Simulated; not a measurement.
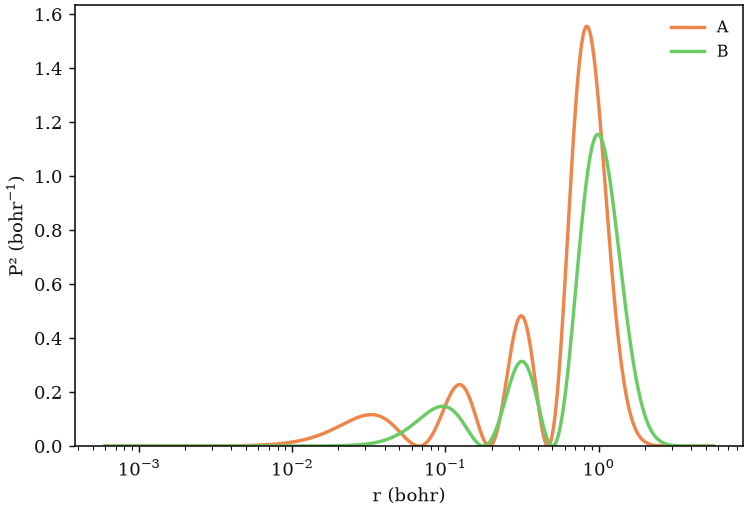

The polonium ion Po⁶⁺; electrons: [Xe] 4f14 5d10. Level of theory: scalar-relativistic Kohn-Sham, BLYP, spin-polarised, spherical densities, point nucleus. Computed with the in-house radial solver.

The plot shows the radial probability densities P² of 5p and 5d.

Which curve belongs to which orbital?

A is 5p; B is 5d. 5p: outer maximum at 0.838 bohr, ⟨r⟩ = 0.916 bohr, 3 nodes, eigenvalue −175.1 eV; 5d: outer maximum at 0.990 bohr, ⟨r⟩ = 1.14 bohr, 2 nodes, eigenvalue −101.0 eV.

Timing: the run behind this took 0.4 s (wall time) on one thread (processor not recorded).
